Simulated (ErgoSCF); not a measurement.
**One shape, several levels: BN (boron nitride)**

Aim: a comparison of 6 runs (UHF/STO-3G, UHF/3-21G, UB3LYP/6-31G*, UPBE/def2-SVP, UPBE0/def2-SVP, UPBE/6-311+G**) of BN (boron nitride). 

The calculation is run with ErgoSCF 3.8.

## (1) Starting point

The species is BN (2 atoms), meant as a triplet with charge 0. As SMILES, `B#N`. The coordinates come from a GFN2-xTB relaxation.

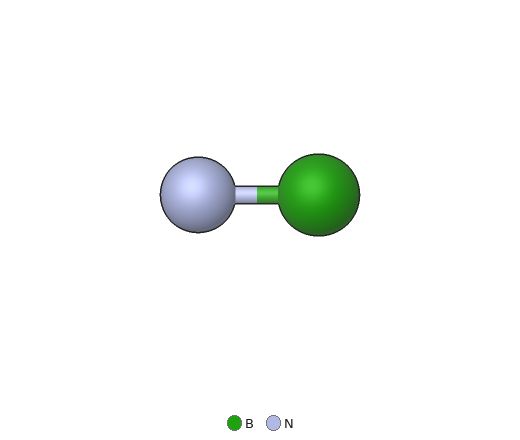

Viewed from a chosen angle; boron green, nitrogen light blue.

## (2) A single-point energy at UHF/STO-3G (run 1)

File molecule.xyz:

```xyz
2

B      0.000000     0.000000     0.000000
N      0.000000     0.000000     1.268430
```

File ergo.in:

```
set_nthreads(1)
molecule "molecule.xyz"
scf.use_diagonalization = 1
scf.output_mulliken_pop = 1
scf.max_number_of_iterations = 120
tmpdir = "."
spin_polarization = 2
basis = "STO-3G"
run "HF"
```

The basis set STO-3G is read from a file made from the Basis Set Exchange's data (not shown).

The run is started by

```console
$ ergo ergo.in
```

Output:

```text
[...]
INSC SCF_general constructor, number of basis functions: 10
[...]
INSC Energy   1 =        -60.09053445327
[...]
INDE E_LUMO =          0.14986970188
[...]
INSC Energy  17 =        -77.94182483133  ( diff     -0.000000000002615 )
[...]
RESC CONVERGED after  17 iterations.
RESC FINAL ENERGY:        -77.94182483133
RESC FINAL <S2> =          2.08465133759
[...]
INSC SCF: dipole_moment_x [atomic units] =      -0.00000000
INSC SCF: dipole_moment_y [atomic units] =       0.00000000
INSC SCF: dipole_moment_z [atomic units] =      -0.81056294
[...]
```

It took 0.72 s on 1 thread of Arm Neoverse V1, shared host; peak memory 0.26 GiB.

## (3) The energy at UHF/3-21G (run 2)

File ergo.in:

```
set_nthreads(1)
scf.output_mulliken_pop = 1
basis = "3-21G"
tmpdir = "."
scf.use_diagonalization = 1
spin_polarization = 2
scf.max_number_of_iterations = 120
molecule_inline Angstrom
B        0.000000       0.000000       0.000000
N        0.000000       0.000000       1.268430
EOF
run "HF"
```

The basis set 3-21G is read from a file made from the Basis Set Exchange's data (not shown).

The run is started by

```console
$ ergo ergo.in
```

Output:

```text
[...]
INSC SCF_general constructor, number of basis functions: 18
[...]
INSC Energy   1 =        -44.83042017496
[...]
INDE E_LUMO =          0.00829815514
[...]
INSC Energy  17 =        -78.54012244367  ( diff     -0.000000000010687 )
[...]
RESC CONVERGED after  17 iterations.
RESC FINAL ENERGY:        -78.54012244367
RESC FINAL <S2> =          2.04854594202
[...]
INSC SCF: dipole_moment_x [atomic units] =      -0.00000000
INSC SCF: dipole_moment_y [atomic units] =      -0.00000000
INSC SCF: dipole_moment_z [atomic units] =      -0.91261958
[...]
```

It took 0.72 s on 1 thread of Arm Neoverse V1, shared host; peak memory 0.26 GiB.

Runs 3 to 5 aren't shown in full; the table further down has their settings and results.

## (4) A single-point energy at UPBE/6-311+G(d,p) (run 6)

File ergo.in:

```
set_nthreads("env")
molecule_inline
B    0.00000000   0.00000000   0.00000000
N    0.00000000   0.00000000   2.39698531
EOF
spin_polarization = 2
XC.radint = 1e-11
tmpdir = "."
scf.max_number_of_iterations = 120
charge = 0
XC.sparse_mode = 0
XC.angint = 41
scf.output_mulliken_pop = 1
basis = "6-311+G**"
scf.use_diagonalization = 1
run "PBE"
```

The basis set 6-311+G** is read from a file made from the Basis Set Exchange's data (not shown).

The run is started by

```console
$ ergo ergo.in
```

Output:

```text
[...]
INDF Weighted mixed functional:
[...]
INSC Energy   1 =        -35.23963235172
[...]
INDE E_LUMO =         -0.25726725358
[...]
INSC Energy  15 =        -79.32529246322  ( diff     -0.000000000000583 )
[...]
RESC CONVERGED after  15 iterations.
RESC FINAL ENERGY:        -79.32529246322
RESC FINAL <S2> =          2.00345899705
[...]
INSC SCF: dipole_moment_x [atomic units] =       0.00000000
INSC SCF: dipole_moment_y [atomic units] =      -0.00000000
INSC SCF: dipole_moment_z [atomic units] =      -0.75024369
[...]
```

Run time: 3.3 s. Hardware: 1 thread of Arm Neoverse V1, shared host; peak memory 0.26 GiB.

## (5) All runs side by side

```
run                                level  integration grid  radint  angular grid order  energy (Eh)  dipole moment (D)   ⟨S²⟩  wall time
  1                           UHF/STO-3G                 –       –                   –   -77.941825               2.06  2.085     0.72 s
  2                            UHF/3-21G                 –       –                   –   -78.540122               2.32  2.049     0.72 s
  3  UB3LYP/6-31G* (spherical functions)             Turbo   1e-11                  41   -79.408374               1.88  2.002      4.5 s
  4                        UPBE/def2-SVP             Turbo   1e-11                  41   -79.240563               1.59  2.003      4.2 s
  5                       UPBE0/def2-SVP             Turbo   1e-11                  41   -79.244682               1.92  2.005      4.5 s
  6                       UPBE/6-311+G**             Turbo   1e-11                  41   -79.325292               1.91  2.003      3.3 s
```

## (6) Summary of results

| quantity | value |
| --- | --- |
| run 6: total energy | -79.32529 Eh |
| run 6: dipole moment | 1.91 D |
| run 6: ⟨S²⟩ | 2.003 |

In words: The dipole moment runs from 1.59 D (UPBE/def2-SVP) to 2.32 D (UHF/3-21G). The two ends differ in method and basis. Totals of different functionals can't be ranked against each other. In run 1 the basis is minimal, so dipoles, gaps and forces are rough. All runs together took 18 s, the longest 4.5 s.
